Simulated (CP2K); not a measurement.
# Dichloromethane: C 1s absorption

Dichloromethane (CH₂Cl₂) as a free molecule: its C 1s excitations, computed by linear-response time-dependent DFT in CP2K (PBE with 45 % exact exchange, aug-pc-2 basis) at a relaxed geometry; the core level is corrected by the GW2X method. Each line is drawn as a Gaussian of 0.5 eV full width. The dashed line marks the ionisation threshold.

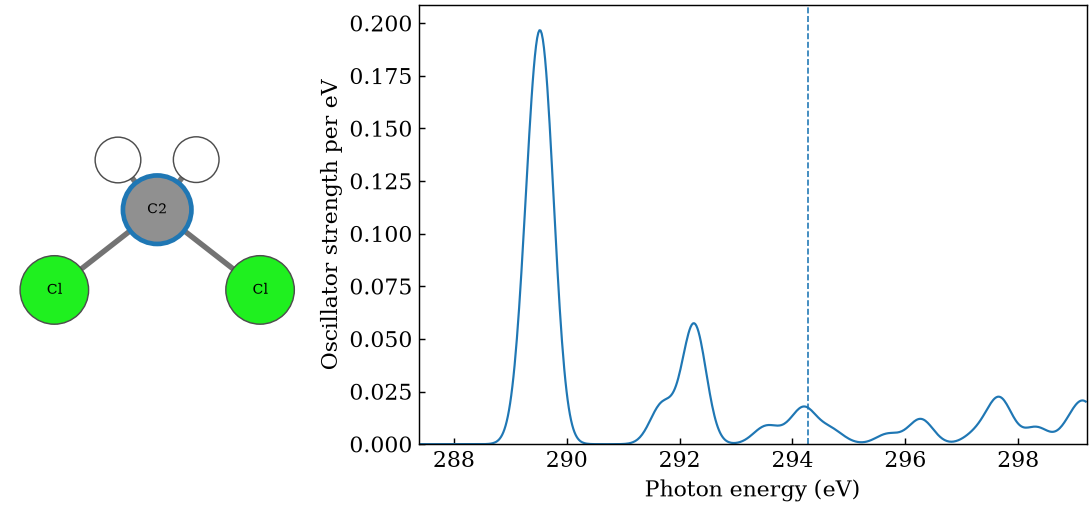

The first maximum lies at 289.5 eV, 4.7 eV below the threshold at 294.3 eV. C 1s lines computed in this way lie anywhere from about right to 2.5 eV too high, depending on the molecule; vibrations are left out. Past the threshold the finite basis replaces the continuum by separate lines, which shouldn't be read one by one.

Measured cost: 34 s on 2 threads of Arm Neoverse V1, shared host (CP2K, core-level spectrum, PBEh(45%), all-electron, CH2Cl2, 5 atoms, basis aug-pc-2).
